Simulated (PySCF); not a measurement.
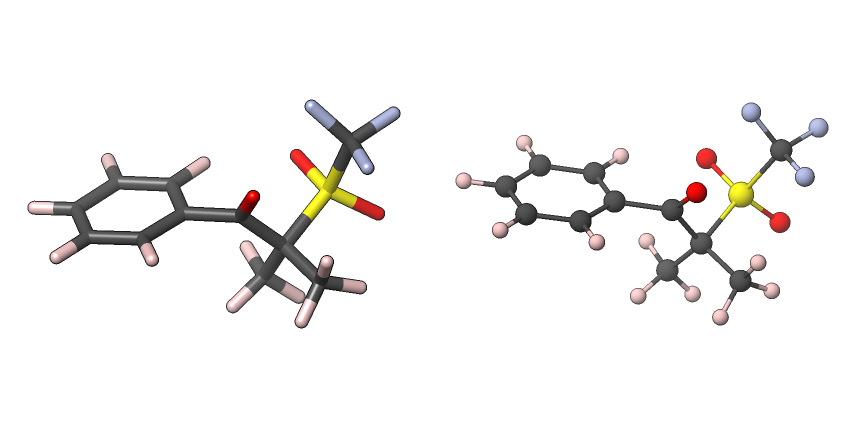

The same structure drawn twice, from different directions. Colours: carbon dark grey, oxygen red, sulfur yellow, fluorine light blue, hydrogen pink.

Computed geometry: GFN2-xTB optimisation. No frequency run is at hand to confirm it as a minimum.

Which formula does it have?

C₁₁H₁₁F₃O₃S, 29 atoms: 11 carbon, 11 hydrogen, 3 fluorine, 3 oxygen and 1 sulfur.

Count the bonded pairs by element.

11 C–H, 10 C–C, 3 C–F, 2 C–S, 2 O–S, 1 C–O.

Does it have rings?

Independent rings (smallest set): 1 of 6 members, 1 of them aromatic.

Give a SMILES string for it.

CC(C)(C(=O)c1ccccc1)S(=O)(=O)C(F)(F)F

Run time: the run behind this (29 atoms in its input) took 5.2 min of wall time on one thread of Arm Neoverse N1, with a peak memory of 0.7 GiB. The host was shared, so the time is rough.
